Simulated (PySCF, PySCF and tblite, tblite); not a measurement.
**C2H5N: a path driven as pyramidal inversion, and NMR exchange**

How fast is pyramidal inversion in C2H5N (`C1CN1`), and when do the exchanging lines merge?

Computed with tblite 0.8.0 (tight binding) and PySCF 2.14.0 (DFT, with response routines of our own); each step states its level. Atoms count from 0 throughout.

### Step 1. The starting structure

8 atoms, charge 0, multiplicity 1; geometry from: force field or distance geometry start.

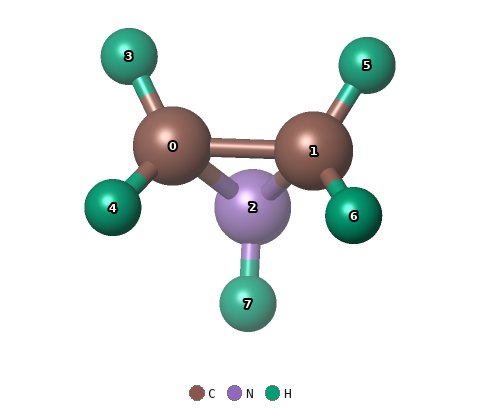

The starting geometry (carbon brown, nitrogen purple, hydrogen teal), atoms numbered.

### Step 2. GFN2-xTB relaxation, start minimum

The job: settings as JSON, then the geometry in Å.

```
{"job": {"xc": "GFN2-xTB", "basis": "xTB", "kind": "relax"}, "charge": 0, "multiplicity": 1}
C     -2.620200    -0.004600     1.320500
C     -1.375800    -0.543800     0.697500
N     -2.584400    -0.419000    -0.073500
H     -2.690600     1.072100     1.490500
H     -3.193500    -0.629100     2.008900
H     -0.580600     0.145400     0.464200
H     -1.059600    -1.550600     0.956700
H     -3.042400    -1.317100    -0.198000
```

Command:

```sh
$ OMP_NUM_THREADS=1 python ens_run.py task.json out
```

The driver reads the study from task.json and runs its stages one after another.

What it wrote:

```text
step      E/eV     max force
  0    -264.11809    0.630
  1    -264.12869    0.305
  2    -264.13603    0.209
  3    -264.13858    0.197
  4    -264.14264    0.189
  5    -264.14621    0.167
  6    -264.14834    0.123
  7    -264.14914    0.060
  8    -264.14955    0.059
  9    -264.14976    0.042
 10    -264.14987    0.026
 11    -264.14994    0.024
 12    -264.15002    0.031
 13    -264.15011    0.030
 14    -264.15018    0.020
 15    -264.15020    0.010
 16    -264.15021    0.007
 17    -264.15021    0.005
 18    -264.15021    0.005
 19    -264.15021    0.004
 20    -264.15021    0.002
```

Gain 0.032 eV; displacement 0.04 Å root mean square.

### Step 3. Relaxed scan, inversion

The job: settings as JSON, then the geometry in Å.

```
{"job": {"xc": "GFN2-xTB", "basis": "xTB", "coordinate": [["t", [7, 1, 0, 2], 0.3333333333333333], ["t", [1, 0, 7, 2], 0.3333333333333333], ["t", [0, 7, 1, 2], 0.3333333333333333]], "kind": "drive"}, "charge": 0, "multiplicity": 1}
C     -2.619690    -0.015081     1.317086
C     -1.383443    -0.552165     0.712470
N     -2.588529    -0.412924    -0.070355
H     -2.704037     1.050684     1.478882
H     -3.155541    -0.620860     2.039307
H     -0.590450     0.132544     0.445092
H     -1.042509    -1.538809     1.006010
H     -3.063074    -1.290038    -0.261649
```

What it wrote:

```text
point  coordinate     E/eV
  0    -41.100     -263.99859
  1    -27.600     -263.71002
  2    -13.700     -263.54133
  3     -0.000     -263.49227
  4     13.700     -263.54145
  5     27.600     -263.71017
  6     41.100     -263.99834
  7     50.700     -264.15009
```

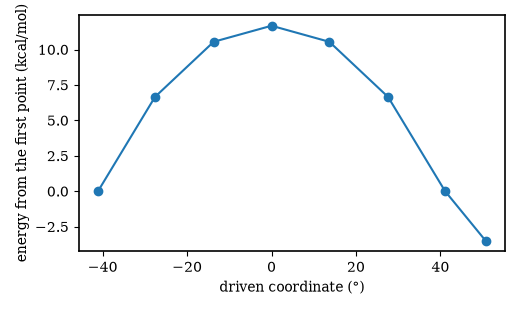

Energy along the scan.

### Step 4. Nudged elastic band, leg 1

The job: settings as JSON, then the geometry in Å.

```
{"job": {"xc": "GFN2-xTB", "basis": "xTB", "kind": "neb"}, "charge": 0, "multiplicity": 1}
C     -2.619690    -0.015081     1.317086
C     -1.383443    -0.552165     0.712470
N     -2.588529    -0.412924    -0.070355
H     -2.704037     1.050684     1.478882
H     -3.155541    -0.620860     2.039307
H     -0.590450     0.132544     0.445092
H     -1.042509    -1.538809     1.006010
H     -3.063074    -1.290038    -0.261649
```

What it wrote:

```text
image   E - E0 / eV
  0       0.0000
  1       0.1082
  2       0.4246
  3       0.6580
  4       0.3920
  5       0.0883
  6       0.0000
```

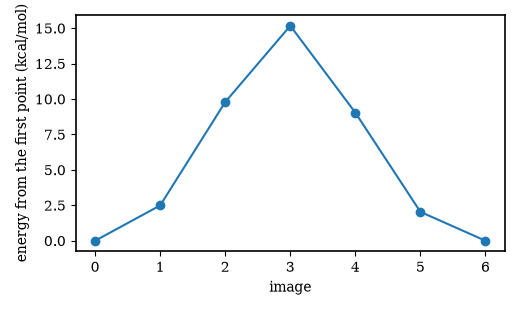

Energy along the band.

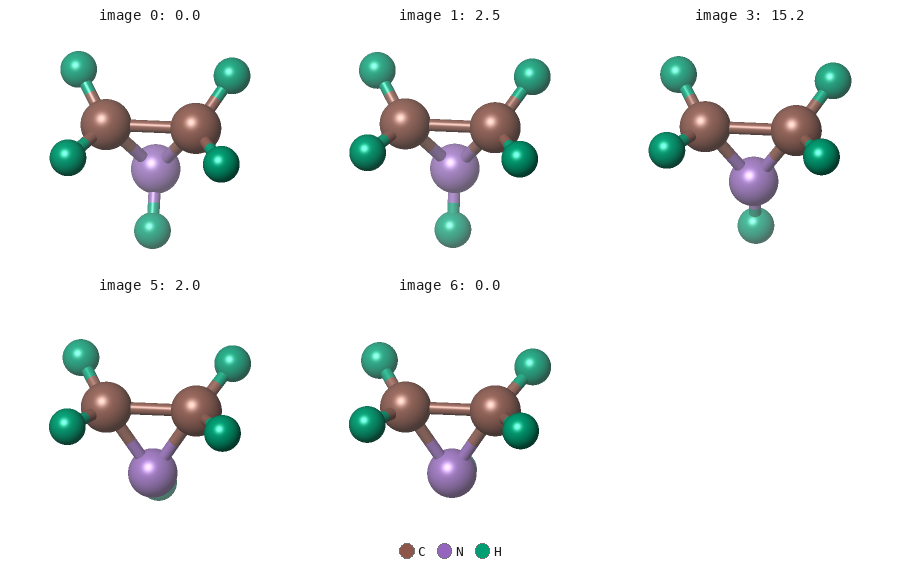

Images along the band, with energies in kcal/mol.

### Step 5. Saddle search, leg 1

The job: settings as JSON, then the geometry in Å.

```
{"job": {"xc": "GFN2-xTB", "basis": "xTB", "kind": "saddle"}, "charge": 0, "multiplicity": 1}
C     -0.483829     0.357817     0.523124
C      0.770737    -0.186914    -0.090648
N     -0.474443    -0.284148    -0.718490
H     -0.624792     1.438257     0.554733
H     -0.915414    -0.160968     1.378813
H      1.507670     0.514309    -0.482776
H      1.214048    -1.086826     0.335508
H     -0.993977    -0.591528    -1.500264
```

What it wrote:

```text
step      E/eV     max force
  0    -263.49222   0.0193
  1    -263.49230   0.0000
lowest wavenumbers (cm-1): -960.7 838.5 941.9 966.1 1004.9 1088.7
```

Point group C2v; 1 imaginary mode, 961i cm⁻¹, carried by H7, N2. Steps downhill from it reached both ends.

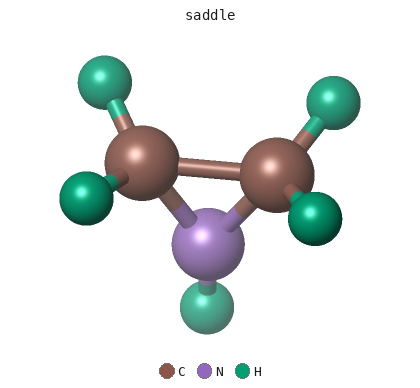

The saddle point.

### Step 6. DFT refinement, start: B3LYP-D3(BJ)/def2-SVP

The job: settings as JSON, then the geometry in Å.

```
{"job": {"xc": "B3LYP", "basis": "def2-SVP", "kind": "refine"}, "charge": 0, "multiplicity": 1}
C     -2.619690    -0.015081     1.317086
C     -1.383443    -0.552165     0.712470
N     -2.588529    -0.412924    -0.070355
H     -2.704037     1.050684     1.478882
H     -3.155541    -0.620860     2.039307
H     -0.590450     0.132544     0.445092
H     -1.042509    -1.538809     1.006010
H     -3.063074    -1.290038    -0.261649
```

What it wrote:

```text
step      E/eV     max force
  0     -3641.62030   0.8907
  1     -3641.65527   0.2182
  2     -3641.65600   0.0206
  3     -3641.65603   0.0054
```

Wall time 10 s (1 thread of Intel Xeon Platinum 8259CL at 2.50GHz, shared host); peak memory 0.37 GiB.

The energy fell by 0.036 eV, and the atoms moved 0.03 Å (root mean square).

**DFT refinement, saddle of leg 1: B3LYP-D3(BJ)/def2-SVP**

The job: settings as JSON, then the geometry in Å.

```
{"job": {"xc": "B3LYP", "basis": "def2-SVP", "kind": "refine"}, "charge": 0, "multiplicity": 1}
C     -0.484230     0.357830     0.523687
C      0.770473    -0.187060    -0.090270
N     -0.474631    -0.283170    -0.718663
H     -0.624555     1.438333     0.556608
H     -0.916412    -0.160902     1.379487
H      1.506417     0.512905    -0.486132
H      1.214565    -1.086334     0.336751
H     -0.991628    -0.591602    -1.501468
```

What it wrote:

```text
step      E/eV     max force
  0     -3640.97251   0.7922
  1     -3641.00804   0.1641
  2     -3641.00853   0.0117
```

Wall time 7.3 s (1 thread of Intel Xeon Platinum 8259CL at 2.50GHz, shared host); peak memory 0.37 GiB.

The energy fell by 0.036 eV, and the atoms moved 0.02 Å (root mean square).

### Step 7. Shieldings, start: PBE0/pcSseg-2

The job: settings as JSON, then the geometry in Å.

```
{"job": {"kind": "nmr", "xc": "PBE0", "basis": "pcSseg-2", "pop": false}, "charge": 0, "multiplicity": 1}
C     -2.623995    -0.006785     1.311412
C     -1.380554    -0.546919     0.703304
N     -2.595676    -0.398314    -0.098025
H     -2.722636     1.068538     1.498315
H     -3.158365    -0.637666     2.032140
H     -0.558740     0.128548     0.439986
H     -1.056611    -1.550672     1.004214
H     -3.050697    -1.303378    -0.224504
```

What it wrote:

```text
coarse grid: 6336 points
cycle   1  E = -133.7929954483  dE =  2.815e-01  |g| = 2.751e-01  |ddm| = 1.760e+00
cycle   2  E = -133.7884197618  dE =  4.576e-03  |g| = 3.232e-01  |ddm| = 5.110e-01
cycle   3  E = -133.8118460621  dE = -2.343e-02  |g| = 5.418e-02  |ddm| = 2.579e-01
cycle   4  E = -133.8123207110  dE = -4.746e-04  |g| = 1.957e-02  |ddm| = 3.331e-02
cycle   5  E = -133.8123998675  dE = -7.916e-05  |g| = 4.963e-03  |ddm| = 1.340e-02
cycle   6  E = -133.8124051023  dE = -5.235e-06  |g| = 5.799e-04  |ddm| = 2.543e-03
final grid: 60272 points
cycle   7  E = -133.8148837530  dE = -5.039e-05  |g| = 6.642e-03  |ddm| = 2.436e-02
cycle   8  E = -133.8148790906  dE =  4.662e-06  |g| = 8.090e-03  |ddm| = 9.431e-03
cycle   9  E = -133.8148943729  dE = -1.528e-05  |g| = 6.438e-04  |ddm| = 5.365e-03
cycle  10  E = -133.8148944374  dE = -6.453e-08  |g| = 3.197e-04  |ddm| = 4.873e-04
cycle  11  E = -133.8148944584  dE = -2.093e-08  |g| = 3.530e-05  |ddm| = 1.743e-04
cycle  12  E = -133.8148944586  dE = -2.462e-10  |g| = 5.388e-06  |ddm| = 3.055e-05
converged SCF energy = -133.8148944586

GIAO shielding tensors (ppm)
atom      isotropic    diamagn.    paramagn.     s11        s22        s33       span
  0 C      164.483     247.609     -83.126    124.186    164.487    204.777     80.592
  1 C      164.488     243.179     -78.690    124.184    164.487    204.794     80.610
  2 N      253.208     310.071     -56.863    179.009    261.273    319.342    140.334
  3 H       29.879      29.241       0.638     24.141     26.331     39.166     15.025
  4 H       29.653      27.965       1.688     24.248     26.512     38.201     13.953
  5 H       29.880      31.809      -1.929     24.141     26.331     39.166     15.026
  6 H       29.654      30.335      -0.681     24.248     26.512     38.202     13.954
  7 H       31.978      29.570       2.408     24.524     25.460     45.950     21.426
```

Run time: 12 s. Hardware: 1 thread of Intel Xeon Platinum 8259CL at 2.50GHz, shared host; peak memory 0.71 GiB.

This run: HOMO -7.24 eV, LUMO 0.63 eV; dipole 1.71 D.

### Step 8. Shieldings, saddle of leg 1: PBE0/pcSseg-2

The job: settings as JSON, then the geometry in Å.

```
{"job": {"kind": "nmr", "xc": "PBE0", "basis": "pcSseg-2", "pop": false}, "charge": 0, "multiplicity": 1}
C     -0.503455     0.358896     0.518931
C      0.775576    -0.196532    -0.106915
N     -0.476698    -0.284398    -0.721855
H     -0.623756     1.455664     0.565532
H     -0.919279    -0.163435     1.398588
H      1.522763     0.523493    -0.484821
H      1.227247    -1.095625     0.348240
H     -1.002398    -0.598063    -1.517700
```

What it wrote:

```text
coarse grid: 6336 points
cycle   1  E = -133.7650440627  dE =  3.879e-01  |g| = 2.906e-01  |ddm| = 1.806e+00
cycle   2  E = -133.7519251899  dE =  1.312e-02  |g| = 3.926e-01  |ddm| = 4.621e-01
cycle   3  E = -133.7858774857  dE = -3.395e-02  |g| = 3.082e-02  |ddm| = 2.627e-01
cycle   4  E = -133.7859958711  dE = -1.184e-04  |g| = 2.042e-02  |ddm| = 2.987e-02
cycle   5  E = -133.7860876850  dE = -9.181e-05  |g| = 2.406e-03  |ddm| = 1.212e-02
cycle   6  E = -133.7860887530  dE = -1.068e-06  |g| = 2.369e-04  |ddm| = 1.395e-03
final grid: 60272 points
cycle   7  E = -133.7886556690  dE = -4.607e-05  |g| = 6.310e-03  |ddm| = 2.800e-02
cycle   8  E = -133.7886498689  dE =  5.800e-06  |g| = 8.198e-03  |ddm| = 9.305e-03
cycle   9  E = -133.7886651260  dE = -1.526e-05  |g| = 6.322e-04  |ddm| = 5.161e-03
cycle  10  E = -133.7886651953  dE = -6.927e-08  |g| = 2.710e-04  |ddm| = 4.749e-04
cycle  11  E = -133.7886652101  dE = -1.480e-08  |g| = 2.555e-05  |ddm| = 1.442e-04
cycle  12  E = -133.7886652102  dE = -1.209e-10  |g| = 2.187e-06  |ddm| = 2.175e-05
converged SCF energy = -133.7886652102

GIAO shielding tensors (ppm)
atom      isotropic    diamagn.    paramagn.     s11        s22        s33       span
  0 C      165.417     244.987     -79.569    117.813    157.679    220.761    102.948
  1 C      165.415     244.987     -79.572    117.814    157.677    220.753    102.939
  2 N      254.940     322.651     -67.711    173.081    241.441    350.298    177.217
  3 H       29.102      29.150      -0.048     22.824     26.249     38.232     15.407
  4 H       29.102      29.149      -0.048     22.824     26.249     38.231     15.407
  5 H       29.102      29.149      -0.048     22.824     26.249     38.231     15.407
  6 H       29.102      29.150      -0.048     22.824     26.249     38.231     15.407
  7 H       27.602      31.251      -3.649     21.698     25.219     35.890     14.192
```

Run time: 16 s. Hardware: 1 thread of Intel Xeon Platinum 8259CL at 2.50GHz, shared host; peak memory 0.71 GiB.

In short: HOMO -6.20 eV, LUMO 1.00 eV; dipole 0.32 D.

The fields below are evaluated on a grid from the run's orbitals.

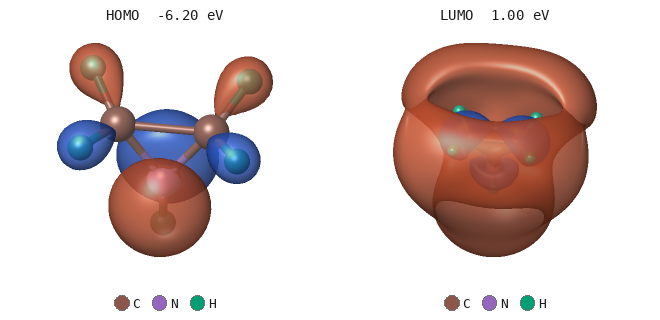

Frontier orbitals at PBE0/pcSseg-2; each surface holds 70 % of the orbital's density, blue and red mark the sign.

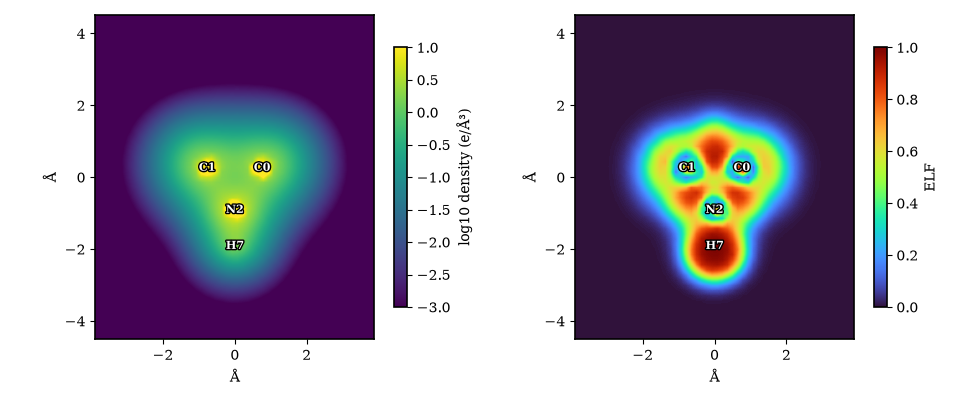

Density (left) and ELF (right) in a plane through or near 4 of the atoms.

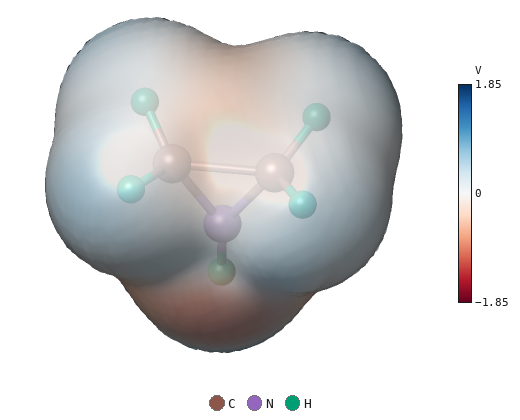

Electrostatic potential on the surface of density 0.002 e/bohr³; red is low, blue high. It runs from -0.82 V near N2 to 1.85 V near H7.

### Step 9. Barriers, rates and exchange

The job: settings as JSON, then the geometry in Å.

```
{"job": {"smiles": "C1CN1", "charge": 0, "mult": 1, "motion": "inversion", "what": "nitrogen in a small ring", "atoms": [2], "drives": [{"terms": [["t", [7, 1, 0, 2], 0.3333333333333333], ["t", [1, 0, 7, 2], 0.3333333333333333], ["t", [0, 7, 1, 2], 0.3333333333333333]], "neg": true, "n": 8}], "study": "path", "level": {"kind": "nmr", "xc": "PBE0", "basis": "pcSseg-2"}, "fields": [250, 700, 800], "first": 2, "seed": 150, "refine": {"xc": "B3LYP", "basis": "def2-SVP"}, "kind": "path"}, "charge": 0, "multiplicity": 1}
C     -2.619690    -0.015081     1.317086
C     -1.383443    -0.552165     0.712470
N     -2.588529    -0.412924    -0.070355
H     -2.704037     1.050684     1.478882
H     -3.155541    -0.620860     2.039307
H     -0.590450     0.132544     0.445092
H     -1.042509    -1.538809     1.006010
H     -3.063074    -1.290038    -0.261649
```

What it wrote:

```text
stationary points (kcal/mol above the start)
  n  kind          group   xTB      DFT    lowest mode
  0  minimum      Cs       0.00     0.00     786.4
  1  saddle       C2v     15.17    16.48    -960.7
  2  minimum      Cs       0.00     0.00     786.2

GFN2-xTB energies: T/K, barrier G, reaction G (kcal/mol), k forward, k back (1/s)
 150.00    13.72     0.00   3.19e-08    3.2e-08
 200.00    13.72     0.00    0.00421    0.00422
 250.00    13.73     0.00       5.21       5.22
 298.15    13.73     0.00        533        534
 350.00    13.74     0.00   1.91e+04   1.91e+04
 400.00    13.76     0.00   2.53e+05   2.53e+05
 500.00    13.81     0.00    9.6e+06   9.61e+06

B3LYP-D3(BJ)/def2-SVP energies: T/K, barrier G, reaction G (kcal/mol), k forward, k back (1/s)
 150.00    13.48     0.00   7.15e-08   7.16e-08
 200.00    13.48     0.00    0.00771    0.00772
 250.00    13.49     0.00       8.46       8.47
 298.15    13.49     0.00        800        801
 350.00    13.50     0.00    2.7e+04    2.7e+04
 400.00    13.52     0.00   3.42e+05   3.42e+05
 500.00    13.57     0.00   1.22e+07   1.22e+07

PBE0/pcSseg-2 + D3(BJ) energies: T/K, barrier G, reaction G (kcal/mol), k forward, k back (1/s)
 150.00    15.03     0.00   3.92e-10   3.93e-10
 200.00    15.03     0.00   0.000156   0.000156
 250.00    15.04     0.00      0.372      0.373
 298.15    15.04     0.00       58.3       58.4
 350.00    15.06     0.00    2.9e+03    2.9e+03
 400.00    15.07     0.00   4.86e+04   4.86e+04
 500.00    15.12     0.00   2.57e+06   2.57e+06
```

Barriers by level (kcal/mol; entropies in cal/(mol K)). Zero-point and thermal terms come from xTB in every row. ΔG‡ leaves symmetry out; the rate counts one path; effective ΔG‡, where given, is the barrier that would give that rate by Eyring's equation alone:

```
                 level    ΔE‡  with zero-point    ΔH‡   ΔS‡  ΔG‡ (298 K)  ΔE of reaction  k at 298 K (1/s)  effective ΔG‡
              GFN2-xTB  15.17            13.72  13.68  -0.2        13.73            0.00           5.3e+02          13.73
 B3LYP-D3(BJ)/def2-SVP  14.93            13.48  13.44  -0.2        13.49            0.00             8e+02          13.49
PBE0/pcSseg-2 + D3(BJ)  16.48            15.03  14.99  -0.2        15.04            0.00                58          15.04
```

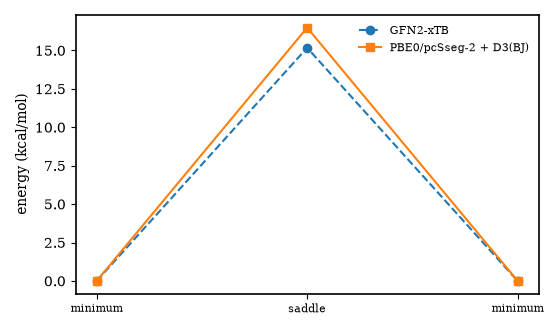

The xTB stationary points, at both levels.

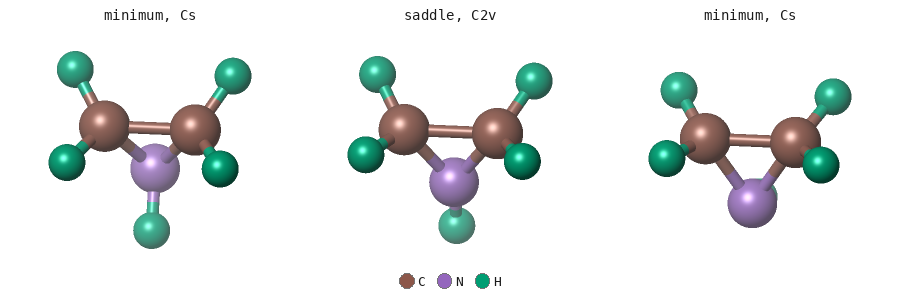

The stationary points in order.

Sites that the driver pairs across this motion, and where their lines would merge (no couplings; faster rotations, inversion at nitrogen or exchange between molecules can average them sooner):

```
nucleus        sites: shielding (ppm)  proton frequency (MHz)  spread (Hz)  coalescence (K)  lines at 298 K
     ¹H  H3, H5: 29.88; H4, H6: 29.65                     250           56              307               2
     ¹H  H3, H5: 29.88; H4, H6: 29.65                     700          158              320               2
     ¹H  H3, H5: 29.88; H4, H6: 29.65                     800          181              322               2
```

### Step 10. Results

| quantity | value |
| --- | --- |
| barrier (PBE0/pcSseg-2 + D3(BJ)) | ΔE‡ 16.5, ΔG‡(298 K) 15.0 kcal/mol |
| barrier (GFN2-xTB) | ΔE‡ 15.2 kcal/mol |
| rate at 298 K | 58 s⁻¹ |
| end of the path | the start, renumbered or mirrored |
| coalescence of ¹H H3 | 322 K at 800 MHz |

**Reading.** DFT puts the top 16.5 kcal/mol above the start (xTB: 15.2); the rate from the DFT barrier is 58 s⁻¹ at 298 K. An error of 1.4 kcal/mol changes that rate tenfold. The ¹H lines of H3 and its partners, 181 Hz apart at 800 MHz, merge at 322 K, so by this path alone the exchange at 298 K is intermediate, with broad lines, for them; other paths were not followed. The moving atom is hydrogen and the barrier is narrow, so tunnelling, which is left out, should speed the exchange; where the hydrogen sits on N or O, transfer between molecules can outrun this path altogether.
